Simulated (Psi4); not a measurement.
# Energy and gradient calculation of HfF₄

HfF₄, multiplicity 3, SMILES F[Hf](F)(F)F, computed with M06-L/def2-SVP, UKS (Psi4 1.11).

The run did not end well. The geometry is that of the parent species in another charge or spin state. The geometry comes from this level: PBE0-D4/def2-TZVP.

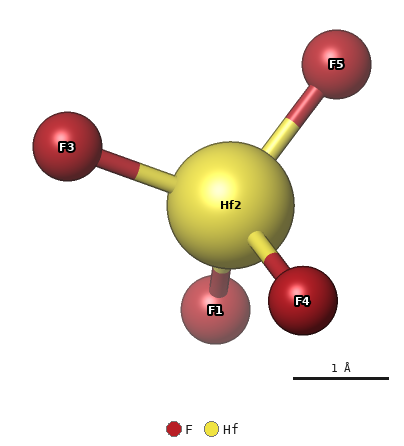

*The input geometry (ball-and-stick view, seen at a tilt; atoms are numbered from 1 in the order of the input). Sticks mark near contacts.*

Bond lengths as drawn: F–Hf 1.90 Å.

Input (f4hf.py)
```python
import psi4

psi4.set_memory('2200 MB')
psi4.set_num_threads(1)
psi4.core.set_output_file('psi4.out', False)

with open('f4hf.xyz') as f:
    atoms = ''.join(f.readlines()[2:])
mol = psi4.geometry('0 3\n' + atoms + 'symmetry c1\nno_reorient\nno_com')

options = {'basis': 'def2-SVP', 'reference': 'uks', 'puream': True, 'e_convergence': 1e-09, 'd_convergence': 1e-08, 'scf_type': 'pk', 'dft_radial_points': 99, 'dft_spherical_points': 590, 'maxiter': 100}
psi4.set_options(options)

e_tot, wfn = psi4.gradient("M06-L", molecule=mol, return_wfn=True)
psi4.oeprop(wfn, "WIBERG_LOWDIN_INDICES", "QUADRUPOLE", "LOWDIN_CHARGES", title="M06-L")
print('gradient / Eh bohr^-1')
print(e_tot.np.round(6))
print(f'energy = {wfn.energy():.10f} Eh')
```

File f4hf.xyz
```
5
F4Hf
F     -0.908700    -0.112040     1.661430
Hf     0.000000     0.000000     0.000000
F      1.622880    -0.977200     0.099740
F     -1.093180    -0.727680    -1.368970
F      0.379000     1.816910    -0.392190
```

Hardware: 1 thread of Intel Xeon @ 2.50GHz (Skylake/Cascade Lake), 189 GiB of memory available, shared host.

Command:
```bash
python f4hf.py
```

The program's output
```
gradient() will perform analytic gradient computation.

   => Loading Basis Set <=

    Name: DEF2-SVP
    Role: ORBITAL
    Keyword: BASIS

    !!!  WARNING: ECP capability is in beta. Please check occupations closely.  !!!

         ---------------------------------------------------------
                                   SCF
                              UKS Reference
                        1 Threads,   2098 MiB Core
         ---------------------------------------------------------

  ==> Geometry <==

    Molecular point group: c1
    Full point group: C1

    Geometry (in Angstrom), charge = 0, multiplicity = 3:

       Center              X                  Y                   Z               Mass
    ------------   -----------------  -----------------  -----------------  -----------------
         F           -0.908700000000    -0.112040000000     1.661430000000    18.998403162730
         HF           0.000000000000     0.000000000000     0.000000000000   179.946557000000
         F            1.622880000000    -0.977200000000     0.099740000000    18.998403162730
         F           -1.093180000000    -0.727680000000    -1.368970000000    18.998403162730
         F            0.379000000000     1.816910000000    -0.392190000000    18.998403162730

  Running in c1 symmetry.

  Rotational constants: A =      0.09246  B =      0.09246  C =      0.09246 [cm^-1]
  Rotational constants: A =   2772.01809  B =   2772.01406  C =   2771.99682 [MHz]
  Nuclear repulsion =  203.528571326276847

  Charge       = 0
  Multiplicity = 3
  Electrons    = 48
  Nalpha       = 25
  Nbeta        = 23

  ==> Algorithm <==

  SCF Algorithm Type is PK.
  DIIS enabled.
  MOM disabled.
  Fractional occupation disabled.
  Guess Type is SAD.
  Energy threshold   = 1.00e-09
  Density threshold  = 1.00e-08
  Integral threshold = 1.00e-12

  ==> Primary Basis <==

  Basis Set: DEF2-SVP
    Blend: DEF2-SVP
    Number of shells: 36
    Number of basis functions: 88
    Number of Cartesian functions: 97
    Spherical Harmonics?: true
    Max angular momentum: 3

  Core potential: DEF2-SVP
    Number of shells: 4
    Number of ECP primitives: 10
    Number of ECP core electrons: 60
    Max angular momentum: 3

  ==> DFT Potential <==

   => LibXC <=

    Version 7.1.2

   => Composite Functional: M06-L <=

    M06-L Meta-GGA XC Functional

    Deriv               =              1
    GGA                 =           TRUE
    Meta                =           TRUE

    Exchange Hybrid     =          FALSE
    MP2 Hybrid          =          FALSE

   => Exchange Functionals <=

    1.0000   XC_MGGA_X_M06_L

   => Correlation Functionals <=

    1.0000   XC_MGGA_C_M06_L

   => LibXC Density Thresholds  <==

    XC_MGGA_C_M06_L:  1.00E-12
    XC_MGGA_X_M06_L:  1.00E-15

   => Molecular Quadrature <=

    Radial Scheme          =       TREUTLER
    Pruning Scheme         =           NONE
    Nuclear Scheme         =       TREUTLER

    Blocking Scheme        =         OCTREE
    BS radius alpha        =              1
    Pruning alpha          =              1
    Radial Points          =             99
    Spherical Points       =            590
    Total Points           =         282612
    Total Blocks           =           2156
    Max Points             =            256
    Max Functions          =             85
    Weights Tolerance      =       1.00E-15

  ==> Integral Setup <==

  Using in-core PK algorithm.
   Calculation information:
      Number of atoms:                   5
      Number of AO shells:              36
      Number of primitives:             67
      Number of atomic orbitals:        97
      Number of basis functions:        88

      Integral cutoff                 1.00e-12
      Number of threads:                 1

  Performing in-core PK
  Using 15338972 doubles for integral storage.
  We computed 183544 shell quartets total.
  Whereas there are 222111 unique shell quartets.

  ==> DiskJK: Disk-Based J/K Matrices <==

    J tasked:                  Yes
    K tasked:                   No
    wK tasked:                  No
    Memory [MiB]:              457
    Schwarz Cutoff:          1E-12

  Cached 50.0% of DFT collocation blocks in 0.612 [GiB].

  Minimum eigenvalue in the overlap matrix is 1.3013220754E-02.
  Reciprocal condition number of the overlap matrix is 3.4894198480E-03.
    Using symmetric orthogonalization.

  ==> Pre-Iterations <==

  SCF Guess: Superposition of Atomic Densities via on-the-fly atomic UHF (no occupation information).

   -------------------------
    Irrep   Nso     Nmo
   -------------------------
     A         88      88
   -------------------------
    Total      88      88
   -------------------------

  ==> Iterations <==

                        Total Energy        Delta E     RMS |[F,P]|

   @UKS iter SAD:  -446.25712650776131   -4.46257e+02   0.00000e+00
   @UKS iter   1:  -446.79485165697332   -5.37725e-01   9.41038e-03 DIIS/ADIIS
   @UKS iter   2:  -444.98743381310425    1.80742e+00   2.60403e-02 DIIS/ADIIS
   @UKS iter   3:  -446.64486534284208   -1.65743e+00   9.52898e-03 DIIS/ADIIS
   @UKS iter   4:  -446.87712857470495   -2.32263e-01   7.37462e-03 DIIS/ADIIS
   @UKS iter   5:  -446.84223053551659    3.48980e-02   7.29502e-03 DIIS/ADIIS
   @UKS iter   6:  -446.90346568208770   -6.12351e-02   6.27804e-03 DIIS/ADIIS
   @UKS iter   7:  -446.92037838375546   -1.69127e-02   5.97359e-03 DIIS/ADIIS
   @UKS iter   8:  -446.92985684514008   -9.47846e-03   5.68979e-03 DIIS/ADIIS
   @UKS iter   9:  -446.98988693089234   -6.00301e-02   4.28499e-03 DIIS/ADIIS
[... 27 lines of further cycles ...]
   @UKS iter  37:  -447.07520525408415   -1.68899e-09   9.74478e-07 DIIS
   @UKS iter  38:  -447.07520525595311   -1.86895e-09   6.05999e-07 DIIS
   @UKS iter  39:  -447.07520525792143   -1.96832e-09   2.07666e-07 DIIS
   @UKS iter  40:  -447.07520525857780   -6.56371e-10   1.92398e-07 DIIS
   @UKS iter  41:  -447.07520525913537   -5.57577e-10   9.51592e-08 DIIS
   @UKS iter  42:  -447.07520525930647   -1.71099e-10   6.09230e-08 DIIS
   @UKS iter  43:  -447.07520525939981   -9.33369e-11   4.19702e-08 DIIS
   @UKS iter  44:  -447.07520525940163   -1.81899e-12   5.43653e-08 DIIS
   @UKS iter  45:  -447.07520525941146   -9.83391e-12   2.43018e-08 DIIS
   @UKS iter  46:  -447.07520525941487   -3.41061e-12   7.32611e-09 DIIS
  Energy and wave function converged.

  ==> Post-Iterations <==

   Electrons on quadrature grid:
      Nalpha   =   24.9999975529 ; deviation = -2.447e-06
      Nbeta    =   22.9999975259 ; deviation = -2.474e-06
      Ntotal   =   47.9999950788 ; deviation = -4.921e-06

   @Spin Contamination Metric:   4.309046374E-03
   @S^2 Expected:                2.000000000E+00
   @S^2 Observed:                2.004309046E+00
   @S   Expected:                1.000000000E+00
   @S   Observed:                1.000000000E+00

    Orbital Energies [Eh]
    ---------------------

    Alpha Occupied:

       1A    -24.516659     2A    -24.516616     3A    -24.516592
       4A    -24.516560     5A     -2.392256     6A     -1.304011
       7A     -1.303976     8A     -1.295744     9A     -1.145797
      10A     -1.103841    11A     -1.103817    12A     -1.101768
      13A     -0.444100    14A     -0.439382    15A     -0.439372
      16A     -0.432497    17A     -0.427332    18A     -0.422495
      19A     -0.411458    20A     -0.402922    21A     -0.402904
      22A     -0.394321    23A     -0.392837    24A     -0.392822
      25A     -0.035047

    Alpha Virtual:

      26A     -0.012161    27A     -0.011974    28A      0.024415
      29A      0.024427    30A      0.032889    31A      0.068376
      32A      0.075348    33A      0.075388    34A      0.156449
      35A      0.194734    36A      0.208485    37A      0.221785
      38A      0.229859    39A      0.229874    40A      0.613158
      41A      0.625025    42A      0.625045    43A      0.804187
      44A      0.804201    45A      0.826779    46A      0.936846
      47A      0.936853    48A      0.948190    49A      0.993793
      50A      1.120066    51A      1.210971    52A      1.211018
      53A      1.219633    54A      1.254020    55A      1.254022
      56A      1.258037    57A      1.342466    58A      1.353116
      59A      1.356001    60A      1.356024    61A      1.375930
      62A      1.377334    63A      1.746868    64A      1.751731
      65A      1.751853    66A      1.845681    67A      3.032102
      68A      3.032150    69A      3.032847    70A      3.036405
      71A      3.040280    72A      3.050906    73A      3.050955
      74A      3.059058    75A      3.064875    76A      3.081899
      77A      3.125257    78A      3.139078    79A      3.139149
      80A      3.271834    81A      3.271863    82A      3.278056
      83A      3.316013    84A      3.319160    85A      3.319300
      86A      3.547693    87A     71.787473    88A    706.861800

    Beta Occupied:

       1A    -24.507898     2A    -24.507857     3A    -24.507834
       4A    -24.507805     5A     -2.374461     6A     -1.286674
       7A     -1.286651     8A     -1.257345     9A     -1.118094
      10A     -1.078106    11A     -1.078076    12A     -1.070216
      13A     -0.419765    14A     -0.415457    15A     -0.413428
      16A     -0.413417    17A     -0.411973    18A     -0.388971
      19A     -0.384236    20A     -0.381945    21A     -0.381924
      22A     -0.369760    23A     -0.369701

    Beta Virtual:

      24A     -0.360544    25A     -0.019730    26A      0.007490
      27A      0.018609    28A      0.022452    29A      0.022459
      30A      0.045576    31A      0.069743    32A      0.078748
      33A      0.078781    34A      0.169849    35A      0.183048
      36A      0.198602    37A      0.211991    38A      0.213467
      39A      0.213495    40A      0.642372    41A      0.642599
      42A      0.704599    43A      0.815134    44A      0.821820
      45A      0.821876    46A      0.943270    47A      0.943342
      48A      0.944746    49A      0.986618    50A      1.124990
      51A      1.221820    52A      1.227574    53A      1.227614
      54A      1.265166    55A      1.267273    56A      1.267287
      57A      1.348199    58A      1.360720    59A      1.360733
      60A      1.363483    61A      1.383060    62A      1.386214
      63A      1.756333    64A      1.756454    65A      1.758404
      66A      1.852362    67A      3.054445    68A      3.057886
      69A      3.058354    70A      3.059410    71A      3.059447
      72A      3.073686    73A      3.074907    74A      3.074937
      75A      3.090071    76A      3.104977    77A      3.155468
      78A      3.155547    79A      3.168613    80A      3.290901
      81A      3.296502    82A      3.296515    83A      3.334248
      84A      3.334456    85A      3.334588    86A      3.565089
      87A     71.799029    88A    706.977478

    Final Occupation by Irrep:
              A
    DOCC [    23 ]
    SOCC [     2 ]
    NA   [    25 ]
    NB   [    23 ]

  @UKS Final Energy:  -447.07520525941487

   => Energetics <=

    Nuclear Repulsion Energy =            203.5285713262768468
    One-Electron Energy =               -1043.5133775957501712
    Two-Electron Energy =                 440.8862142446637336
    DFT Exchange-Correlation Energy =     -47.9766132346053027
    Empirical Dispersion Energy =           0.0000000000000000
    VV10 Nonlocal Energy =                  0.0000000000000000
    Total Energy =                       -447.0752052594148722

  UHF NO Occupations:
  HONO-2 :   23  A 1.9994757
  HONO-1 :   24  A 1.0000000
  HONO-0 :   25  A 1.0000000
  LUNO+0 :   26  A 0.0005243
  LUNO+1 :   27  A 0.0005237
  LUNO+2 :   28  A 0.0004269
  LUNO+3 :   29  A 0.0002574

Computation Completed

Properties will be evaluated at   0.000000,   0.000000,   0.000000 [a0]

Properties computed using the SCF density matrix

 Multipole Moments:

 ------------------------------------------------------------------------------------
     Multipole            Electronic (a.u.)      Nuclear  (a.u.)        Total (a.u.)
 ------------------------------------------------------------------------------------

 L = 1.  Multiply by 2.5417464519 to convert [e a0] to [Debye]
 Dipole X            :          0.0003193           -0.0000000            0.0003193
 Dipole Y            :          0.0003718           -0.0001701            0.0002017
 Dipole Z            :         -0.0005626            0.0001701           -0.0003925
 Magnitude           :                                                    0.0005447

 ------------------------------------------------------------------------------------

	total time  =        261 seconds =       4.35 minutes

         ------------------------------------------------------------
                                   SCF GRAD
         ------------------------------------------------------------

  ==> Geometry <==

    Molecular point group: c1
    Full point group: C1

    Geometry (in Angstrom), charge = 0, multiplicity = 3:

       Center              X                  Y                   Z               Mass
    ------------   -----------------  -----------------  -----------------  -----------------
         F           -0.908700000000    -0.112040000000     1.661430000000    18.998403162730
         HF           0.000000000000     0.000000000000     0.000000000000   179.946557000000
         F            1.622880000000    -0.977200000000     0.099740000000    18.998403162730
         F           -1.093180000000    -0.727680000000    -1.368970000000    18.998403162730
         F            0.379000000000     1.816910000000    -0.392190000000    18.998403162730

  Nuclear repulsion =  203.528571326276847

  ==> Basis Set <==

  Basis Set: DEF2-SVP
    Blend: DEF2-SVP
    Number of shells: 36
    Number of basis functions: 88
    Number of Cartesian functions: 97
    Spherical Harmonics?: true
    Max angular momentum: 3

  Core potential: DEF2-SVP
    Number of shells: 4
    Number of ECP primitives: 10
    Number of ECP core electrons: 60
    Max angular momentum: 3

  ==> DirectJKGrad: Integral-Direct SCF Gradients <==

    Gradient:                    1
    J tasked:                  Yes
    K tasked:                   No
    wK tasked:                  No
    Integrals threads:           1
    Schwarz Cutoff:          1E-12

  ==> DFT Potential <==

   => LibXC <=

    Version 7.1.2

   => Composite Functional: M06-L <=

    M06-L Meta-GGA XC Functional

    Deriv               =              1
    GGA                 =           TRUE
    Meta                =           TRUE

    Exchange Hybrid     =          FALSE
    MP2 Hybrid          =          FALSE

   => Exchange Functionals <=

    1.0000   XC_MGGA_X_M06_L

   => Correlation Functionals <=

    1.0000   XC_MGGA_C_M06_L

   => LibXC Density Thresholds  <==

    XC_MGGA_C_M06_L:  1.00E-12
    XC_MGGA_X_M06_L:  1.00E-15

   => Molecular Quadrature <=

    Radial Scheme          =       TREUTLER
    Pruning Scheme         =           NONE
    Nuclear Scheme         =       TREUTLER

    Blocking Scheme        =         OCTREE
    BS radius alpha        =              1
    Pruning alpha          =              1
    Radial Points          =             99
    Spherical Points       =            590
    Total Points           =         282612
    Total Blocks           =           2156
    Max Points             =            256
    Max Functions          =             85
    Weights Tolerance      =       1.00E-15
```

Outcome

| quantity | value |
| --- | --- |
| outcome | stopped at the time limit |
| wall time | 4.7 min |
| peak memory | 0.97 GiB |

Diagnosis

The run was cut off by its time limit, so the output is incomplete.
